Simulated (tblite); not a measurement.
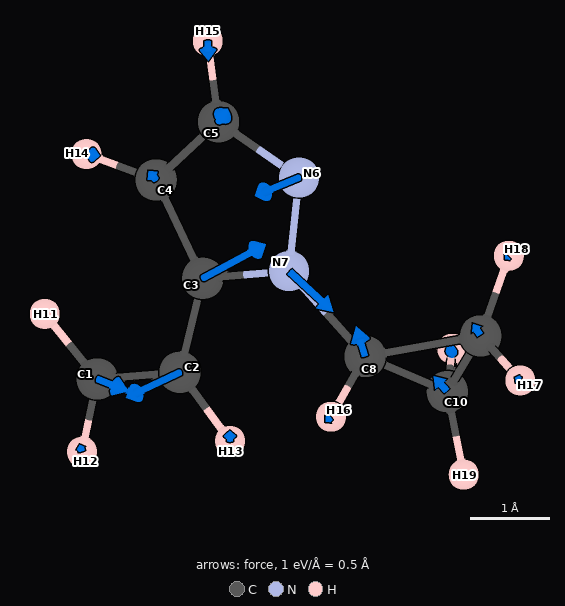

Starting geometry of C$_{8}$H$_{10}$N$_{2}$ with the computed forces as blue arrows. A ball-and-stick model, seen from a free direction.

Computed with GFN2-xTB geometry optimisation, gas phase in tblite. 

Q: Is this structure relaxed? If not, where do the atoms go?

A: It isn't relaxed: the largest force vector, on a C atom, is 2.54 eV/Å. The final displacements have little in common with the starting forces (cosine between the two patterns 0.14). The atom that moves furthest after the best rigid fit is an H atom (0.31 Å). By element the largest moves are H 0.31 Å, N 0.17 Å, C 0.15 Å. Some distances before and after: C–N 1.480 → 1.421 Å, C–C 1.408 → 1.441 Å, C–N 1.392 → 1.362 Å, C–C 1.354 → 1.329 Å. Among the angles between lasting bonds that change: C–C–H 120.8° → 115.6°, N–C–C 122.5° → 118.0°, N–C–C 122.8° → 118.6°. After 89 geometry steps the energy has fallen by 5.51 kcal/mol. The run took 0.65 s on 1 thread of Arm Neoverse V1, with other jobs on the host.
